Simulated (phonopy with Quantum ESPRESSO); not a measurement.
# Vibrational modes of WSe₂

Two layers of WSe₂. Drawn are two of the zone-centre modes. The arrows give direction and relative size of each atom's displacement. Modes computed with LDA in Quantum ESPRESSO and phonopy by finite displacements in a 1 × 1 × 1 supercell (9 × 9 × 1 k-points for the unit cell).

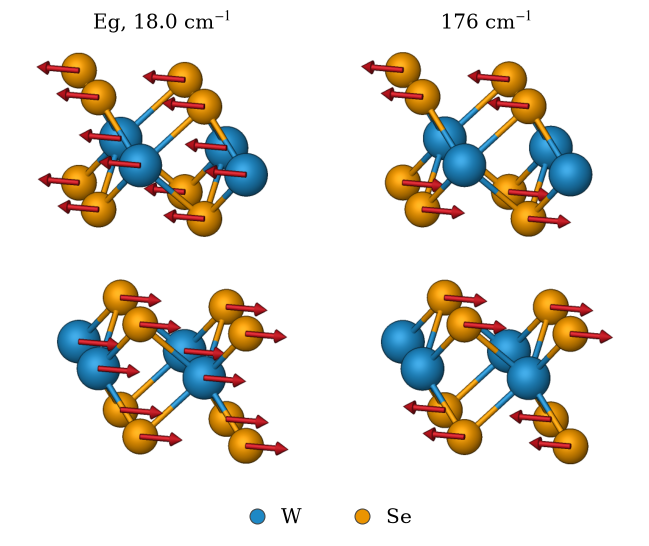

- The Eg mode at 18.0 cm⁻¹ is twofold, so the motion can also point elsewhere; in it W has 54 % of the kinetic energy.
- The mode at 176 cm⁻¹ is twofold, so the motion can also point elsewhere; in it only Se atoms move.

Cost of the run (Quantum ESPRESSO, forces on displaced supercells, LDA, WSe2, 6 atoms, k-mesh 9×9×1, supercell 1×1×1): 8.5 min of wall time on 4 threads of Arm Neoverse V1, shared host.

[This study's Quantum ESPRESSO runs used version 7.5.]
